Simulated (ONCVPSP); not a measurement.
## Run report: Tc, pseudopotential generation

- system: technetium (Tc, Z = 43), core [Kr], reference valence 4d5 5s2, valence charge 7.
- method: ONCV potential, LDA (Perdew-Wang 92), fully relativistic, made with ONCVPSP 4.0.1

The input:
```
# ATOM AND REFERENCE CONFIGURATION
# atsym  z   nc   nv     iexc    psfile
  Tc 43.00    8    2  -001012      upf
#
#   n    l    f
    1    0    2.00
    2    0    2.00
    2    1    6.00
    3    0    2.00
    3    1    6.00
    3    2   10.00
    4    0    2.00
    4    1    6.00
    4    2    5.00
    5    0    2.00
#
# PSEUDOPOTENTIAL AND OPTIMIZATION
# lmax
    2
#
#   l,   rc,      ep,       ncon, nbas, qcut
    0    2.00    0.00    4    8    3.70
    1    1.95    0.25    3    8    4.20
    2    1.70    0.00    4    9   10.10
#
# LOCAL POTENTIAL
# lloc, lpopt,  rc(5),   dvloc0
    2    5    1.70    0.00
#
# VANDERBILT-KLEINMAN-BYLANDER PROJECTORs
# l, nproj, debl
    0    2    3.50
    1    2    1.90
    2    0    1.20
#
# MODEL CORE CHARGE
# icmod, fcfact, rcfact
    3    2.50    1.60
#
# LOG DERIVATIVE ANALYSIS
# epsh1, epsh2, depsh
   -2.00    5.00    0.02
#
# OUTPUT GRID
# rlmax, drl
    6.00    0.01
#
# TEST CONFIGURATIONS
# ncnf
    4
# nvcnf
#   n    l    f
    2
    4    2    5.00
    5    0    1.00
#
    2
    4    2    5.00
    5    0    0.00
#
    2
    4    2    4.00
    5    0    0.00
#
    2
    4    2    5.50
    5    0    1.50
#
```

Launched with:
```bash
oncvpspr.x < Tc.dat > Tc.out
```

Log (extracts):
```
ONCVPSP  (Optimized Norm-Conservinng Vanderbilt PSeudopotential)
relativistic version 4.0.1

#   n    l    f        energy (Ha)
    1    0    2.00    -7.6548672D+02
    2    0    2.00    -1.0921764D+02
    2    1    6.00    -9.6442038D+01    -1.0078057D+02
    3    0    2.00    -1.9004119D+01
    3    1    6.00    -1.5033303D+01    -1.5759408D+01
    3    2   10.00    -9.1308335D+00    -9.2705595D+00
    4    0    2.00    -2.6957023D+00
    4    1    6.00    -1.6330179D+00    -1.7431480D+00
    4    2    5.00    -2.4611786D-01    -2.5670657D-01
    5    0    2.00    -1.9325333D-01

Reference configufation results
  iterations    24
  all-electron total energy (Ha)   -4.28193597D+03

Begin loop to  construct optimized pseudo wave functions
and semi-local pseudopoentials for all angular momenta

   Wellstate for l =  0  n =  7 kap= -1
     eigenvalue =   3.3067
     asymptotic potential =   3.8067
     half-point radius =  3.5291

Calculating optimized projector #   1

 for l=   0

    Fraction of norm inside rc  0.114288
    Optimizing pswf for qcut=   3.69 a_B^-1,  ecut=   6.81 Ha

optimize: ERROR ps0norm > uunorm, code will stop
```

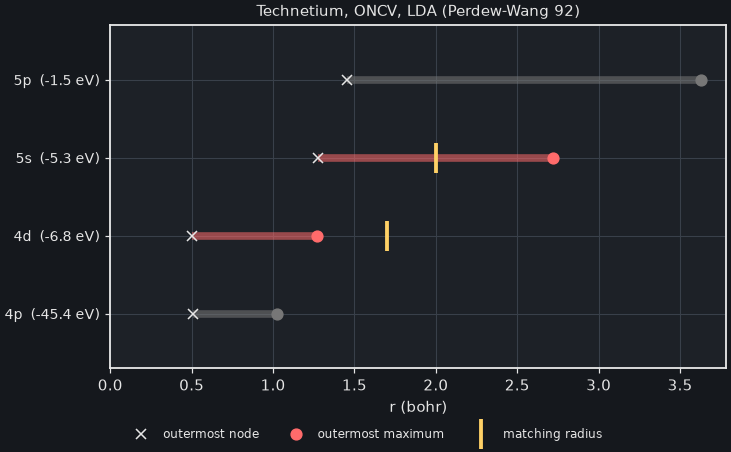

*Outer shells of the all-electron reference atom: each bar runs from the outermost node (or the nucleus) to the outermost maximum of u(r); the tick is the radius chosen for the pseudo-wave. Shells without a tick have no pseudo-wave of their own. Levels, nodes and maxima are from ld1.x, scalar-relativistic.*

- Radii against the shells: 4d: 1.70 bohr, outside the maximum; 5s: 2.00 bohr, between node and maximum.

What the run reported:

```
quantity                      value
 outcome        ended with an error
hardware  1 CPU thread, shared host
```

What went wrong:

The generator stopped with the message “optimize: ERROR ps0norm > uunorm, code will stop”. In words: the continuity conditions at rc already need more norm inside rc than the all-electron wave has, so norm conservation cannot be met. It was at work on the s channel when it stopped.

Run time: the ONCVPSP run behind this lasted 0.35 s of wall time on one thread (processor not recorded).
